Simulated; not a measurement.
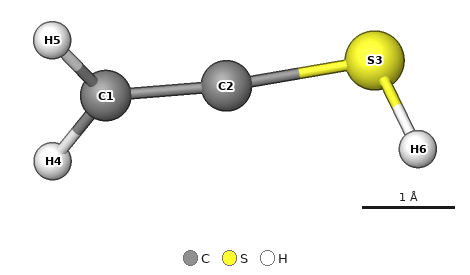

Fig. 1: The input geometry (ball-and-stick view, seen at a tilt; atoms are numbered from 1 in the order of the input). Bond lengths as drawn: C–C 1.32 Å, C–H 1.12 Å, C–S 1.66 Å and H–S 1.41 Å.

C₂H₃S (charge +1): molecular dynamics (part 1 of 3)

- system: C₂H₃S, charge +1
- method: UKS BLYP-D4/STO-3G

It belongs to a series of runs on one base structure; here: dynamics from the start. Figures and captions count atoms from 1; the log counts them from 0 in places.

**Input file**
```yaml
crystal:
  periodic: [false, false, false]
  atoms:
    - { symbol: C, position_ang: [-0.669154, 0.017325, -0.846881] }
    - { symbol: C, position_ang: [0.155458, -0.205881, 0.159344] }
    - { symbol: S, position_ang: [1.179938, -0.677867, 1.371093] }
    - { symbol: H, position_ang: [-1.782186, 0.016977, -0.702975] }
    - { symbol: H, position_ang: [-0.286704, 0.240031, -1.878249] }
    - { symbol: H, position_ang: [1.402638, 0.609416, 1.897669] }
total_charge: 1
magnetization:
  spin_polarized: true
basis:
  gaussian: { orbitals: STO-3G }
hamiltonian:
  xc: blyp
  dispersion: d4
md:
  timestep: 0.5
  n_steps: 266
  ensemble: nvt_langevin
  temperature: 3000.0
  initial_velocities: maxwell_boltzmann
  seed: 993259
  friction: 0.02
  masses: [{ species: H, mass: 2.014 }]
```

Machine: 1 thread of Arm Neoverse V1, 24 GiB of memory available, shared host.

Command:
```bash
dft run input.yaml --threads 1 --pin off --max-ram 2048MiB --backend cpu --events-out ev --progress --plain --runs-dir out
```

**What the program printed**
```
Engine: dft, aarch64-unknown-linux-gnu
Functional definition: BLYP
  parameter beta = 0.0042
  parameter a = 0.04918
  parameter b = 0.132
  parameter c = 0.2533
  parameter d = 0.349
  exchange = b88_x(beta = beta)
  correlation = lyp_c(a = a, b = b, c = c, d = d)
299 factors; integrals over basis functions are off by at most 1.2e-5 eV
mean field evaluation 1: about -12797.9307 eV, gradient 2.4e1 eV
mean field evaluation 2: about -12783.1607 eV, gradient 4.9e1 eV
mean field evaluation 4: about -12801.8815 eV, gradient 6.2e0 eV
mean field evaluation 8: about -12802.0260 eV, gradient 1.7e-1 eV
mean field -12802.02629402 eV, -470.4657887803 hartree, gradient 6.8e-6 eV, S^2 0.000000; 0 other end points of the search recorded, 0 dependent functions left out
the calculation of the forces begins
reference -12802.02651394 eV, -470.4657968619 hartree; 15, 15 occupied and 7, 7 virtual orbitals, 299 factors
md step     0: t =     0.00 fs  T =  2500.0 K  F+E_penalty+E_count = -12802.19742987 eV  E_kin = 1.938900 eV  (26 SCF iters)
these checks for a lower state are left out or cut short: starts, cluster_reference, orbital_swaps, neighbouring_geometries, increment
299 factors; integrals over basis functions are off by at most 1.2e-5 eV
mean field evaluation 16: about -12802.0757 eV, gradient 9.2e-1 eV
mean field -12801.99680088 eV, -470.4647049271 hartree, gradient 1.4e-5 eV, S^2 0.000000; 0 other end points of the search recorded, 0 dependent functions left out
the calculation of the forces begins
reference -12801.99702129 eV, -470.4647130270 hartree; 15, 15 occupied and 7, 7 virtual orbitals, 299 factors
md step     1: t =     0.50 fs  T =  2802.8 K  F+E_penalty+E_count = -12802.16832039 eV  E_kin = 2.173720 eV  (28 SCF iters, 3 dispersion substeps)
[... from here on the SCF iterations and repeated set-up lines of each step are left out, up to the last step ...]
md step     2: t =     1.00 fs  T =  2468.2 K  F+E_penalty+E_count = -12802.08053785 eV  E_kin = 1.914209 eV  (27 SCF iters, 3 dispersion substeps)
md step     3: t =     1.50 fs  T =  2789.7 K  F+E_penalty+E_count = -12801.94098321 eV  E_kin = 2.163550 eV  (27 SCF iters, 3 dispersion substeps)
md step     4: t =     2.00 fs  T =  2420.3 K  F+E_penalty+E_count = -12801.76684995 eV  E_kin = 1.877099 eV  (29 SCF iters, 3 dispersion substeps)
md step     5: t =     2.50 fs  T =  1976.8 K  F+E_penalty+E_count = -12801.59193775 eV  E_kin = 1.533153 eV  (30 SCF iters, 3 dispersion substeps)
md step     6: t =     3.00 fs  T =  1614.0 K  F+E_penalty+E_count = -12801.43864512 eV  E_kin = 1.251761 eV  (30 SCF iters, 3 dispersion substeps)
md step     7: t =     3.50 fs  T =  1640.1 K  F+E_penalty+E_count = -12801.30060625 eV  E_kin = 1.271969 eV  (30 SCF iters, 3 dispersion substeps)
md step     8: t =     4.00 fs  T =  1507.8 K  F+E_penalty+E_count = -12801.17111938 eV  E_kin = 1.169374 eV  (30 SCF iters, 3 dispersion substeps)
md step     9: t =     4.50 fs  T =  1422.7 K  F+E_penalty+E_count = -12801.06725398 eV  E_kin = 1.103382 eV  (29 SCF iters, 3 dispersion substeps)
md step    10: t =     5.00 fs  T =  1030.7 K  F+E_penalty+E_count = -12800.99866293 eV  E_kin = 0.799368 eV  (30 SCF iters, 3 dispersion substeps)
md step    11: t =     5.50 fs  T =  1008.3 K  F+E_penalty+E_count = -12800.95473719 eV  E_kin = 0.782003 eV  (29 SCF iters, 3 dispersion substeps)
md step    12: t =     6.00 fs  T =  1169.2 K  F+E_penalty+E_count = -12800.91898341 eV  E_kin = 0.906811 eV  (30 SCF iters, 3 dispersion substeps)
md step    13: t =     6.50 fs  T =  1193.5 K  F+E_penalty+E_count = -12800.89112206 eV  E_kin = 0.925666 eV  (30 SCF iters, 3 dispersion substeps)
md step    14: t =     7.00 fs  T =  1331.8 K  F+E_penalty+E_count = -12800.87457451 eV  E_kin = 1.032883 eV  (29 SCF iters, 3 dispersion substeps)
md step    15: t =     7.50 fs  T =  1101.2 K  F+E_penalty+E_count = -12800.87041320 eV  E_kin = 0.854062 eV  (30 SCF iters, 3 dispersion substeps)
md step    16: t =     8.00 fs  T =  1324.5 K  F+E_penalty+E_count = -12800.88604693 eV  E_kin = 1.027238 eV  (30 SCF iters, 3 dispersion substeps)
md step    17: t =     8.50 fs  T =  1496.6 K  F+E_penalty+E_count = -12800.90919632 eV  E_kin = 1.160699 eV  (28 SCF iters, 3 dispersion substeps)
md step    18: t =     9.00 fs  T =  1751.4 K  F+E_penalty+E_count = -12800.92078885 eV  E_kin = 1.358338 eV  (30 SCF iters, 3 dispersion substeps)
md step    19: t =     9.50 fs  T =  2063.8 K  F+E_penalty+E_count = -12800.90244630 eV  E_kin = 1.600634 eV  (30 SCF iters, 3 dispersion substeps)
md step    20: t =    10.00 fs  T =  1834.7 K  F+E_penalty+E_count = -12800.87039408 eV  E_kin = 1.422933 eV  (30 SCF iters, 3 dispersion substeps)
md step    21: t =    10.50 fs  T =  1904.5 K  F+E_penalty+E_count = -12800.85677737 eV  E_kin = 1.477017 eV  (30 SCF iters, 3 dispersion substeps)
md step    22: t =    11.00 fs  T =  1869.7 K  F+E_penalty+E_count = -12800.85071039 eV  E_kin = 1.450046 eV  (28 SCF iters, 3 dispersion substeps)
md step    23: t =    11.50 fs  T =  2099.3 K  F+E_penalty+E_count = -12800.84701771 eV  E_kin = 1.628131 eV  (28 SCF iters, 3 dispersion substeps)
md step    24: t =    12.00 fs  T =  1845.4 K  F+E_penalty+E_count = -12800.84809853 eV  E_kin = 1.431202 eV  (28 SCF iters, 3 dispersion substeps)
md step    25: t =    12.50 fs  T =  1377.6 K  F+E_penalty+E_count = -12800.84662922 eV  E_kin = 1.068400 eV  (27 SCF iters, 3 dispersion substeps)
md step    26: t =    13.00 fs  T =  1301.2 K  F+E_penalty+E_count = -12800.82427544 eV  E_kin = 1.009140 eV  (28 SCF iters, 3 dispersion substeps)
md step    27: t =    13.50 fs  T =  1088.0 K  F+E_penalty+E_count = -12800.77981977 eV  E_kin = 0.843831 eV  (28 SCF iters, 3 dispersion substeps)
md step    28: t =    14.00 fs  T =  1168.8 K  F+E_penalty+E_count = -12800.71974217 eV  E_kin = 0.906470 eV  (28 SCF iters, 3 dispersion substeps)
md step    29: t =    14.50 fs  T =  1030.7 K  F+E_penalty+E_count = -12800.65673143 eV  E_kin = 0.799370 eV  (28 SCF iters, 3 dispersion substeps)
md step    30: t =    15.00 fs  T =   970.2 K  F+E_penalty+E_count = -12800.60494145 eV  E_kin = 0.752474 eV  (28 SCF iters, 3 dispersion substeps)
md step    31: t =    15.50 fs  T =   912.9 K  F+E_penalty+E_count = -12800.58609976 eV  E_kin = 0.707996 eV  (28 SCF iters, 3 dispersion substeps)
md step    32: t =    16.00 fs  T =  1111.7 K  F+E_penalty+E_count = -12800.63656191 eV  E_kin = 0.862217 eV  (28 SCF iters, 3 dispersion substeps)
md step    33: t =    16.50 fs  T =  1214.9 K  F+E_penalty+E_count = -12800.73093284 eV  E_kin = 0.942243 eV  (28 SCF iters, 3 dispersion substeps)
md step    34: t =    17.00 fs  T =  1390.0 K  F+E_penalty+E_count = -12800.83320342 eV  E_kin = 1.078059 eV  (28 SCF iters, 3 dispersion substeps)
md step    35: t =    17.50 fs  T =  1804.4 K  F+E_penalty+E_count = -12800.93533081 eV  E_kin = 1.399391 eV  (28 SCF iters, 3 dispersion substeps)
md step    36: t =    18.00 fs  T =  1907.9 K  F+E_penalty+E_count = -12801.02655985 eV  E_kin = 1.479723 eV  (28 SCF iters, 3 dispersion substeps)
md step    37: t =    18.50 fs  T =  1846.8 K  F+E_penalty+E_count = -12801.08680793 eV  E_kin = 1.432280 eV  (26 SCF iters, 3 dispersion substeps)
md step    38: t =    19.00 fs  T =  1910.1 K  F+E_penalty+E_count = -12801.10792265 eV  E_kin = 1.481396 eV  (27 SCF iters, 3 dispersion substeps)
md step    39: t =    19.50 fs  T =  2014.2 K  F+E_penalty+E_count = -12801.10299752 eV  E_kin = 1.562149 eV  (28 SCF iters, 3 dispersion substeps)
md step    40: t =    20.00 fs  T =  1827.9 K  F+E_penalty+E_count = -12801.08299316 eV  E_kin = 1.417667 eV  (28 SCF iters, 3 dispersion substeps)
md step    41: t =    20.50 fs  T =  1882.2 K  F+E_penalty+E_count = -12801.04598307 eV  E_kin = 1.459756 eV  (29 SCF iters, 3 dispersion substeps)
md step    42: t =    21.00 fs  T =  1704.7 K  F+E_penalty+E_count = -12801.00813892 eV  E_kin = 1.322093 eV  (29 SCF iters, 3 dispersion substeps)
md step    43: t =    21.50 fs  T =  1798.7 K  F+E_penalty+E_count = -12800.99121849 eV  E_kin = 1.395025 eV  (29 SCF iters, 3 dispersion substeps)
md step    44: t =    22.00 fs  T =  1750.1 K  F+E_penalty+E_count = -12800.99605145 eV  E_kin = 1.357278 eV  (30 SCF iters, 3 dispersion substeps)
md step    45: t =    22.50 fs  T =  1772.0 K  F+E_penalty+E_count = -12801.01735374 eV  E_kin = 1.374324 eV  (30 SCF iters, 3 dispersion substeps)
md step    46: t =    23.00 fs  T =  1871.9 K  F+E_penalty+E_count = -12801.03369130 eV  E_kin = 1.451757 eV  (30 SCF iters, 3 dispersion substeps)
md step    47: t =    23.50 fs  T =  1773.6 K  F+E_penalty+E_count = -12801.03686017 eV  E_kin = 1.375527 eV  (30 SCF iters, 3 dispersion substeps)
md step    48: t =    24.00 fs  T =  1717.3 K  F+E_penalty+E_count = -12801.03736214 eV  E_kin = 1.331865 eV  (30 SCF iters, 3 dispersion substeps)
md step    49: t =    24.50 fs  T =  2093.1 K  F+E_penalty+E_count = -12801.03643753 eV  E_kin = 1.623342 eV  (30 SCF iters, 3 dispersion substeps)
md step    50: t =    25.00 fs  T =  2168.2 K  F+E_penalty+E_count = -12801.00711403 eV  E_kin = 1.681604 eV  (30 SCF iters, 3 dispersion substeps)
md step    51: t =    25.50 fs  T =  2054.9 K  F+E_penalty+E_count = -12800.95384184 eV  E_kin = 1.593727 eV  (30 SCF iters, 3 dispersion substeps)
md step    52: t =    26.00 fs  T =  2151.6 K  F+E_penalty+E_count = -12800.86752115 eV  E_kin = 1.668704 eV  (29 SCF iters, 3 dispersion substeps)
md step    53: t =    26.50 fs  T =  1772.2 K  F+E_penalty+E_count = -12800.73495643 eV  E_kin = 1.374435 eV  (29 SCF iters, 3 dispersion substeps)
md step    54: t =    27.00 fs  T =  1669.0 K  F+E_penalty+E_count = -12800.59008573 eV  E_kin = 1.294421 eV  (31 SCF iters, 3 dispersion substeps)
md step    55: t =    27.50 fs  T =  1538.2 K  F+E_penalty+E_count = -12800.47821069 eV  E_kin = 1.192971 eV  (34 SCF iters, 3 dispersion substeps)
md step    56: t =    28.00 fs  T =  1657.4 K  F+E_penalty+E_count = -12800.45469675 eV  E_kin = 1.285384 eV  (32 SCF iters, 3 dispersion substeps)
md step    57: t =    28.50 fs  T =  1814.2 K  F+E_penalty+E_count = -12800.49954633 eV  E_kin = 1.407029 eV  (32 SCF iters, 3 dispersion substeps)
md step    58: t =    29.00 fs  T =  2082.6 K  F+E_penalty+E_count = -12800.57429017 eV  E_kin = 1.615212 eV  (31 SCF iters, 3 dispersion substeps)
md step    59: t =    29.50 fs  T =  2460.3 K  F+E_penalty+E_count = -12800.65788879 eV  E_kin = 1.908107 eV  (31 SCF iters, 3 dispersion substeps)
md step    60: t =    30.00 fs  T =  2643.3 K  F+E_penalty+E_count = -12800.71937381 eV  E_kin = 2.050010 eV  (31 SCF iters, 3 dispersion substeps)
md step    61: t =    30.50 fs  T =  2796.4 K  F+E_penalty+E_count = -12800.73733209 eV  E_kin = 2.168791 eV  (31 SCF iters, 3 dispersion substeps)
md step    62: t =    31.00 fs  T =  2761.4 K  F+E_penalty+E_count = -12800.71852071 eV  E_kin = 2.141642 eV  (30 SCF iters, 3 dispersion substeps)
md step    63: t =    31.50 fs  T =  2958.4 K  F+E_penalty+E_count = -12800.68016002 eV  E_kin = 2.294441 eV  (30 SCF iters, 3 dispersion substeps)
md step    64: t =    32.00 fs  T =  3139.7 K  F+E_penalty+E_count = -12800.61954612 eV  E_kin = 2.435006 eV  (29 SCF iters, 3 dispersion substeps)
md step    65: t =    32.50 fs  T =  2971.8 K  F+E_penalty+E_count = -12800.53967080 eV  E_kin = 2.304828 eV  (29 SCF iters, 3 dispersion substeps)
md step    66: t =    33.00 fs  T =  2530.5 K  F+E_penalty+E_count = -12800.45253695 eV  E_kin = 1.962575 eV  (30 SCF iters, 3 dispersion substeps)
md step    67: t =    33.50 fs  T =  2424.7 K  F+E_penalty+E_count = -12800.38003568 eV  E_kin = 1.880465 eV  (30 SCF iters, 3 dispersion substeps)
md step    68: t =    34.00 fs  T =  2324.4 K  F+E_penalty+E_count = -12800.31920952 eV  E_kin = 1.802676 eV  (30 SCF iters, 3 dispersion substeps)
md step    69: t =    34.50 fs  T =  2175.3 K  F+E_penalty+E_count = -12800.27302702 eV  E_kin = 1.687062 eV  (29 SCF iters, 3 dispersion substeps)
md step    70: t =    35.00 fs  T =  2355.2 K  F+E_penalty+E_count = -12800.25548909 eV  E_kin = 1.826582 eV  (29 SCF iters, 3 dispersion substeps)
md step    71: t =    35.50 fs  T =  2384.0 K  F+E_penalty+E_count = -12800.27515031 eV  E_kin = 1.848930 eV  (29 SCF iters, 3 dispersion substeps)
md step    72: t =    36.00 fs  T =  2746.8 K  F+E_penalty+E_count = -12800.34672867 eV  E_kin = 2.130285 eV  (29 SCF iters, 3 dispersion substeps)
md step    73: t =    36.50 fs  T =  3030.7 K  F+E_penalty+E_count = -12800.44804748 eV  E_kin = 2.350520 eV  (29 SCF iters, 3 dispersion substeps)
md step    74: t =    37.00 fs  T =  3113.4 K  F+E_penalty+E_count = -12800.54131961 eV  E_kin = 2.414629 eV  (29 SCF iters, 3 dispersion substeps)
md step    75: t =    37.50 fs  T =  3294.5 K  F+E_penalty+E_count = -12800.59641930 eV  E_kin = 2.555088 eV  (29 SCF iters, 3 dispersion substeps)
md step    76: t =    38.00 fs  T =  3053.7 K  F+E_penalty+E_count = -12800.59437173 eV  E_kin = 2.368351 eV  (29 SCF iters, 3 dispersion substeps)
md step    77: t =    38.50 fs  T =  2886.9 K  F+E_penalty+E_count = -12800.53966690 eV  E_kin = 2.238992 eV  (29 SCF iters, 3 dispersion substeps)
md step    78: t =    39.00 fs  T =  2938.1 K  F+E_penalty+E_count = -12800.45379303 eV  E_kin = 2.278652 eV  (27 SCF iters, 3 dispersion substeps)
md step    79: t =    39.50 fs  T =  2729.8 K  F+E_penalty+E_count = -12800.36067646 eV  E_kin = 2.117091 eV  (29 SCF iters, 3 dispersion substeps)
md step    80: t =    40.00 fs  T =  2589.7 K  F+E_penalty+E_count = -12800.28363492 eV  E_kin = 2.008502 eV  (29 SCF iters, 3 dispersion substeps)
md step    81: t =    40.50 fs  T =  2215.6 K  F+E_penalty+E_count = -12800.23211440 eV  E_kin = 1.718319 eV  (29 SCF iters, 3 dispersion substeps)
md step    82: t =    41.00 fs  T =  2170.4 K  F+E_penalty+E_count = -12800.21326173 eV  E_kin = 1.683281 eV  (29 SCF iters, 3 dispersion substeps)
md step    83: t =    41.50 fs  T =  1999.4 K  F+E_penalty+E_count = -12800.22130639 eV  E_kin = 1.550656 eV  (29 SCF iters, 3 dispersion substeps)
md step    84: t =    42.00 fs  T =  2163.3 K  F+E_penalty+E_count = -12800.26755904 eV  E_kin = 1.677787 eV  (28 SCF iters, 3 dispersion substeps)
md step    85: t =    42.50 fs  T =  2477.1 K  F+E_penalty+E_count = -12800.36628679 eV  E_kin = 1.921171 eV  (29 SCF iters, 3 dispersion substeps)
md step    86: t =    43.00 fs  T =  2472.2 K  F+E_penalty+E_count = -12800.47859720 eV  E_kin = 1.917369 eV  (29 SCF iters, 3 dispersion substeps)
md step    87: t =    43.50 fs  T =  2874.2 K  F+E_penalty+E_count = -12800.57104940 eV  E_kin = 2.229151 eV  (30 SCF iters, 3 dispersion substeps)
md step    88: t =    44.00 fs  T =  2816.7 K  F+E_penalty+E_count = -12800.63192318 eV  E_kin = 2.184553 eV  (31 SCF iters, 3 dispersion substeps)
md step    89: t =    44.50 fs  T =  2823.1 K  F+E_penalty+E_count = -12800.62629880 eV  E_kin = 2.189480 eV  (31 SCF iters, 3 dispersion substeps)
md step    90: t =    45.00 fs  T =  2822.5 K  F+E_penalty+E_count = -12800.54070917 eV  E_kin = 2.189053 eV  (30 SCF iters, 3 dispersion substeps)
md step    91: t =    45.50 fs  T =  2750.2 K  F+E_penalty+E_count = -12800.39360542 eV  E_kin = 2.132913 eV  (31 SCF iters, 3 dispersion substeps)
md step    92: t =    46.00 fs  T =  2754.7 K  F+E_penalty+E_count = -12800.21621543 eV  E_kin = 2.136442 eV  (31 SCF iters, 3 dispersion substeps)
md step    93: t =    46.50 fs  T =  2628.5 K  F+E_penalty+E_count = -12800.03898155 eV  E_kin = 2.038585 eV  (31 SCF iters, 3 dispersion substeps)
md step    94: t =    47.00 fs  T =  2294.8 K  F+E_penalty+E_count = -12799.89245387 eV  E_kin = 1.779747 eV  (31 SCF iters, 3 dispersion substeps)
md step    95: t =    47.50 fs  T =  2114.5 K  F+E_penalty+E_count = -12799.78319976 eV  E_kin = 1.639893 eV  (31 SCF iters, 3 dispersion substeps)
md step    96: t =    48.00 fs  T =  1988.4 K  F+E_penalty+E_count = -12799.71917423 eV  E_kin = 1.542125 eV  (31 SCF iters, 3 dispersion substeps)
md step    97: t =    48.50 fs  T =  2137.8 K  F+E_penalty+E_count = -12799.71485391 eV  E_kin = 1.658016 eV  (28 SCF iters, 3 dispersion substeps)
md step    98: t =    49.00 fs  T =  2111.3 K  F+E_penalty+E_count = -12799.77199621 eV  E_kin = 1.637410 eV  (31 SCF iters, 3 dispersion substeps)
md step    99: t =    49.50 fs  T =  2266.1 K  F+E_penalty+E_count = -12799.88128309 eV  E_kin = 1.757523 eV  (31 SCF iters, 3 dispersion substeps)
md step   100: t =    50.00 fs  T =  2301.8 K  F+E_penalty+E_count = -12800.02660776 eV  E_kin = 1.785150 eV  (31 SCF iters, 3 dispersion substeps)
md step   101: t =    50.50 fs  T =  2803.3 K  F+E_penalty+E_count = -12800.19494411 eV  E_kin = 2.174098 eV  (31 SCF iters, 3 dispersion substeps)
md step   102: t =    51.00 fs  T =  3202.3 K  F+E_penalty+E_count = -12800.39212611 eV  E_kin = 2.483604 eV  (31 SCF iters, 3 dispersion substeps)
md step   103: t =    51.50 fs  T =  3452.5 K  F+E_penalty+E_count = -12800.62047981 eV  E_kin = 2.677610 eV  (31 SCF iters, 3 dispersion substeps)
md step   104: t =    52.00 fs  T =  3923.7 K  F+E_penalty+E_count = -12800.86608654 eV  E_kin = 3.043087 eV  (31 SCF iters, 3 dispersion substeps)
md step   105: t =    52.50 fs  T =  3990.8 K  F+E_penalty+E_count = -12801.10479847 eV  E_kin = 3.095130 eV  (31 SCF iters, 3 dispersion substeps)
md step   106: t =    53.00 fs  T =  4478.3 K  F+E_penalty+E_count = -12801.31160457 eV  E_kin = 3.473218 eV  (30 SCF iters, 3 dispersion substeps)
md step   107: t =    53.50 fs  T =  4036.9 K  F+E_penalty+E_count = -12801.47224471 eV  E_kin = 3.130823 eV  (29 SCF iters, 3 dispersion substeps)
md step   108: t =    54.00 fs  T =  4474.8 K  F+E_penalty+E_count = -12801.59497474 eV  E_kin = 3.470440 eV  (28 SCF iters, 3 dispersion substeps)
md step   109: t =    54.50 fs  T =  5033.5 K  F+E_penalty+E_count = -12801.66110946 eV  E_kin = 3.903796 eV  (28 SCF iters, 3 dispersion substeps)
md step   110: t =    55.00 fs  T =  4568.1 K  F+E_penalty+E_count = -12801.64865127 eV  E_kin = 3.542833 eV  (28 SCF iters, 3 dispersion substeps)
md step   111: t =    55.50 fs  T =  4134.2 K  F+E_penalty+E_count = -12801.55807245 eV  E_kin = 3.206291 eV  (28 SCF iters, 3 dispersion substeps)
md step   112: t =    56.00 fs  T =  4150.7 K  F+E_penalty+E_count = -12801.40923912 eV  E_kin = 3.219078 eV  (29 SCF iters, 3 dispersion substeps)
md step   113: t =    56.50 fs  T =  3980.9 K  F+E_penalty+E_count = -12801.24495662 eV  E_kin = 3.087456 eV  (28 SCF iters, 3 dispersion substeps)
```

The BLYP-D4/STO-3G dynamics run behind this (6 atoms in its input) took 4.7 min of wall time on one thread of Arm Neoverse V1. The machine was shared, so the time is rough. The program was a development build.
